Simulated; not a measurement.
# F2H4O3W: molecular dynamics, part 2 of 2

The plan is to follow the molecule's vibrations and see whether its bonds hold. The start is relaxed first. Runs: 150 steps of 0.25 fs at constant energy, with velocities drawn for 200 K; 150 steps of 0.5 fs under a Langevin thermostat at 500 K.

RKS PBE-D4/def2-SVP. The steps go on from the part before.

## (9) The output, continued: dynamics from the start

Output, continued, shortened:

```text
md step    75: t =    37.50 fs  T =   519.8 K  F+E_penalty+E_count = -13451.46948012 eV  E_kin = 0.671836 eV  (35 SCF iters, 11 dispersion substeps)
[...]
md step    94: t =    47.00 fs  T =   649.8 K  F+E_penalty+E_count = -13451.50206501 eV  E_kin = 0.839937 eV  (34 SCF iters, 11 dispersion substeps)
[...]
md step   113: t =    56.50 fs  T =   332.6 K  F+E_penalty+E_count = -13451.32120578 eV  E_kin = 0.429880 eV  (34 SCF iters, 11 dispersion substeps)
[...]
md step   132: t =    66.00 fs  T =   438.6 K  F+E_penalty+E_count = -13451.17133908 eV  E_kin = 0.566928 eV  (35 SCF iters, 11 dispersion substeps)
[...]
md step   149: t =    74.50 fs  T =   679.7 K  F+E_penalty+E_count = -13451.30265505 eV  E_kin = 0.878547 eV  (34 SCF iters, 11 dispersion substeps)
[...]
Atom 0 at    -0.111293     0.125887     0.219982 Å, force    -0.259046    -1.411360    -0.235134 eV/Å
Atom 1 at    -0.145361    -0.781994     1.922612 Å, force    -0.145949     0.871753     1.550666 eV/Å
Atom 2 at     1.604013     0.655609     0.718719 Å, force     0.265691     0.071572     0.404655 eV/Å
Atom 3 at    -0.224395     1.753167    -0.695746 Å, force    -0.393420     0.790616     0.436333 eV/Å
Atom 4 at     0.220343     2.060063    -1.478512 Å, force     0.553019     0.437131    -0.893457 eV/Å
Atom 5 at    -1.990023     0.221937     0.279905 Å, force    -1.544202    -0.023749     1.385805 eV/Å
Atom 6 at    -2.768048     0.312344     0.936468 Å, force     1.713237    -0.287330    -1.291756 eV/Å
Atom 7 at     0.145091    -1.773515    -0.057085 Å, force     0.332049    -0.176765    -0.991660 eV/Å
Atom 8 at     0.162683    -2.141325     0.864213 Å, force    -0.183937     0.012501    -0.345720 eV/Å
Atom 9 at     0.452752    -0.153202    -1.363699 Å, force    -0.337442    -0.284369    -0.019731 eV/Å
Dipole moment:    -0.425445     0.340701    -0.061568 e Å
```

It took 7.1 min on 2 threads of Arm Neoverse V2, shared host; peak memory 0.17 GiB.

## (10) What the atoms did

The trajectory, every 8 steps (energies from step 0):

| time (fs) | T (K) | potential energy change (meV/atom) |
| --- | --- | --- |
| 0.0 | 450 | 0.0 |
| 4.0 | 493 | 10.6 |
| 8.0 | 352 | 25.0 |
| 12.0 | 196 | 29.9 |
| 16.0 | 285 | 27.0 |
| 20.0 | 384 | 27.2 |
| 24.0 | 470 | 33.0 |
| 28.0 | 423 | 35.1 |
| 32.0 | 401 | 42.1 |
| 36.0 | 311 | 42.3 |
| 40.0 | 501 | 40.1 |
| 44.0 | 607 | 26.5 |
| 48.0 | 615 | 28.5 |
| 52.0 | 388 | 35.5 |
| 56.0 | 346 | 42.7 |
| 60.0 | 441 | 49.8 |
| 64.0 | 400 | 59.5 |
| 68.0 | 441 | 59.3 |
| 72.0 | 473 | 59.7 |
| 75.0 | 555 | 44.8 |

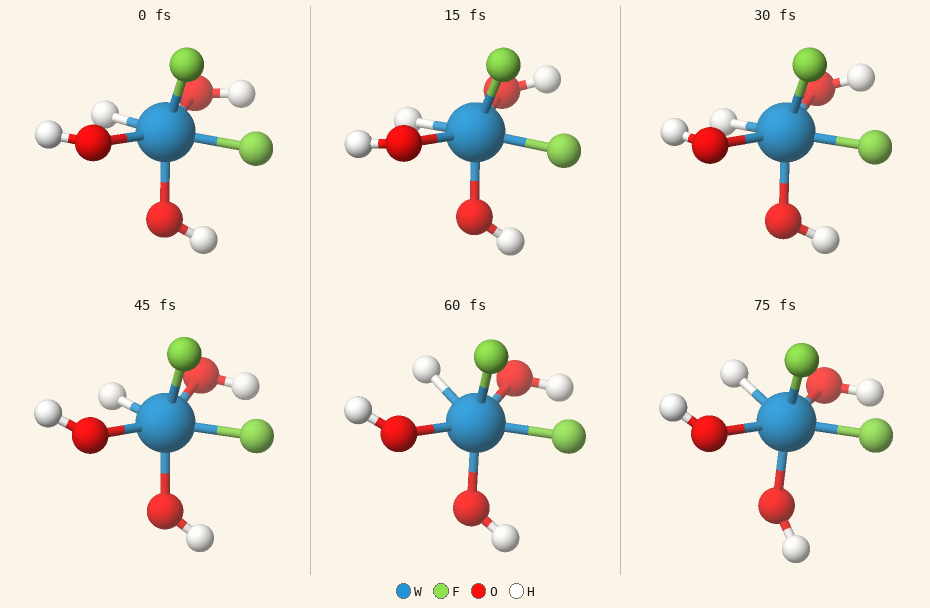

The system at six times, viewed from a chosen angle. Sticks join atoms within a bonding distance in each frame.

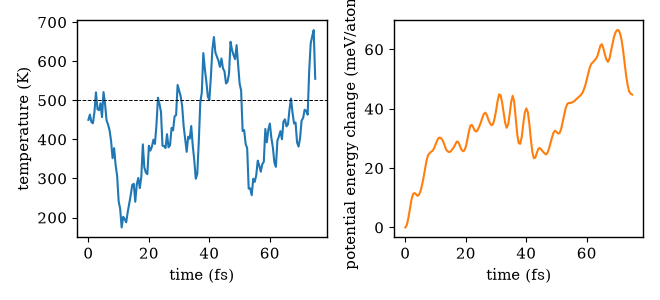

Traces against time; each panel has its own scale. The dashed line is the set temperature.

## (11) Frames from the trajectory

Positions (Å) and forces (eV/Å):

```xyz
10
time_fs=9.5 T=307 dE=0.2666
W    -0.087    0.114    0.171    2.377    1.284    0.216
F    -0.178   -0.678    1.968   -0.077   -0.260   -0.335
F     1.732    0.387    0.783   -1.160   -0.001   -0.703
O    -0.071    1.863   -0.556    0.167   -0.263    0.982
H    -0.239    2.295   -1.400    0.009    0.083   -0.470
O    -1.889    0.309    0.515   -0.377    0.933   -1.262
H    -2.368   -0.157    1.183   -0.802   -0.875    1.264
O     0.222   -1.681   -0.345    0.222   -0.735   -0.219
H     0.490   -2.282    0.395   -0.246    0.364    0.050
H    -0.268    0.037   -1.579   -0.113   -0.529    0.477
10
time_fs=19.0 T=315 dE=0.2567
W    -0.101    0.111    0.173    2.189    0.836   -0.344
F    -0.159   -0.633    1.937   -0.327   -0.703    0.633
F     1.706    0.394    0.794   -0.789    0.119   -0.825
O    -0.119    1.882   -0.546    0.004   -0.332   -0.643
H    -0.356    2.114   -1.482    0.281   -0.104    0.851
O    -1.908    0.307    0.496   -1.376   -0.081    0.302
H    -2.380   -0.208    1.186    0.130    0.085   -0.098
O     0.234   -1.727   -0.345   -0.027    0.786   -0.424
H     0.654   -2.210    0.391   -0.072   -0.192    0.503
H    -0.432   -0.029   -1.520   -0.012   -0.416    0.045
10
time_fs=28.0 T=423 dE=0.3508
W    -0.107    0.110    0.167    0.660    0.962    0.082
F    -0.107   -0.636    1.955   -0.549   -0.258   -0.059
F     1.712    0.444    0.761   -1.118    0.056   -0.883
O    -0.164    1.902   -0.607    0.240   -1.642   -0.761
H    -0.209    1.843   -1.607    0.043    0.421    0.999
O    -1.990    0.304    0.474    0.894   -0.245    0.130
H    -2.356   -0.258    1.186   -0.119   -0.055    0.065
O     0.286   -1.749   -0.295   -0.230    1.342   -0.517
H     0.721   -2.131    0.485    0.070   -0.396    0.658
H    -0.451   -0.133   -1.527    0.110   -0.186    0.288
10
time_fs=37.5 T=520 dE=0.2838
W    -0.112    0.117    0.168    0.626    0.252    0.572
F    -0.100   -0.675    1.967   -0.398    0.041   -0.257
F     1.741    0.485    0.721   -1.698   -0.032   -0.833
O    -0.207    1.848   -0.649    0.763   -0.745   -1.530
H     0.023    1.923   -1.634   -0.413    0.146    1.550
O    -1.998    0.318    0.526    0.894   -0.699    0.468
H    -2.386   -0.244    1.249    0.289    0.383   -0.504
O     0.352   -1.738   -0.209   -0.284    0.720    0.659
H     0.508   -2.041    0.729    0.089   -0.231   -0.416
H    -0.396   -0.269   -1.498    0.132    0.164    0.291
10
time_fs=47.0 T=650 dE=0.2512
W    -0.116    0.132    0.185    0.851   -0.861    0.526
F    -0.109   -0.739    1.952   -0.286    0.444    0.158
F     1.702    0.525    0.649   -1.005    0.212   -0.165
O    -0.217    1.783   -0.678    0.503    1.109   -0.926
H     0.121    2.189   -1.520   -0.328   -0.466    0.810
O    -1.992    0.272    0.507   -0.127   -0.539    0.809
H    -2.534   -0.037    1.298    0.902    0.287   -1.070
O     0.400   -1.702   -0.128   -0.749   -0.396   -0.208
H     0.273   -2.111    0.766    0.446   -0.017   -0.012
H    -0.007   -0.275   -1.471   -0.206    0.226    0.077
10
time_fs=56.0 T=346 dE=0.4266
W    -0.124    0.139    0.198    2.089   -1.797    1.092
F    -0.130   -0.783    1.962   -0.271    1.060    0.169
F     1.664    0.579    0.641   -0.580    0.294    0.333
O    -0.222    1.748   -0.725   -0.629    0.634    0.861
H     0.142    2.182   -1.486    0.551    0.421   -0.992
O    -1.984    0.215    0.430   -0.254   -0.098   -0.248
H    -2.524    0.058    1.222   -0.049   -0.162    0.109
O     0.371   -1.721   -0.064   -0.599   -0.091   -1.167
H     0.232   -2.150    0.808    0.167    0.019    0.279
H     0.412   -0.166   -1.361   -0.426   -0.280   -0.435
10
time_fs=65.5 T=433 dE=0.6029
W    -0.117    0.134    0.204    0.742   -1.712    0.385
F    -0.159   -0.816    1.950   -0.258    1.517    0.546
F     1.644    0.604    0.651   -0.170    0.294    0.629
O    -0.240    1.756   -0.721   -0.832    0.267    1.217
H     0.163    2.043   -1.519    0.845    0.657   -1.538
O    -2.028    0.202    0.314    0.461   -0.085    0.513
H    -2.514    0.139    1.165    0.049   -0.178   -0.344
O     0.261   -1.721   -0.041    0.259   -1.211   -0.979
H     0.288   -2.188    0.852   -0.285    0.714   -0.782
H     0.595   -0.111   -1.371   -0.810   -0.264    0.354
10
time_fs=75.0 T=555 dE=0.4477
W    -0.111    0.126    0.220   -0.259   -1.411   -0.235
F    -0.145   -0.782    1.923   -0.146    0.872    1.551
F     1.604    0.656    0.719    0.266    0.072    0.405
O    -0.224    1.753   -0.696   -0.393    0.791    0.436
H     0.220    2.060   -1.478    0.553    0.437   -0.893
O    -1.990    0.222    0.280   -1.544   -0.024    1.386
H    -2.768    0.312    0.936    1.713   -0.287   -1.292
O     0.145   -1.774   -0.057    0.332   -0.177   -0.992
H     0.163   -2.141    0.864   -0.184    0.013   -0.346
H     0.453   -0.153   -1.364   -0.337   -0.284   -0.020
```

On run 2: Against a set 500 K the second half averages 477 K with a spread of 112 K. The bonds all hold.

## (12) Summary of results

This closing draws on all 2 parts.

| quantity | value |
| --- | --- |
| relaxation of the start | 27 moves, 1.375 eV lower |
| run 1: length | 150 steps of 0.25 fs |
| run 1: temperature, first and last step | 200 and 60 K |
| run 1: temperature, second half | mean 108 K, from 60 to 140 K |
| run 1: potential energy, second half | +10 meV/atom from this run's first step |
| run 1: largest change of the total energy | 0.01 meV/atom |
| run 1: bonds formed or broken | 0 |
| run 2: length | 150 steps of 0.5 fs |
| run 2: temperature, first and last step | 450 and 555 K |
| run 2: temperature, second half | mean 477 K, from 257 to 680 K |
| run 2: potential energy, second half | +44 meV/atom from this run's first step |
| run 2: bonds formed or broken | 0 |

Mean temperatures of the second halves: 108 K, 477 K. No bond formed or broke in any run. A run of 75 fs with 10 atoms shows the motion but fixes no equilibrium value. The nuclei move classically, without zero-point motion, which matters most for hydrogen.
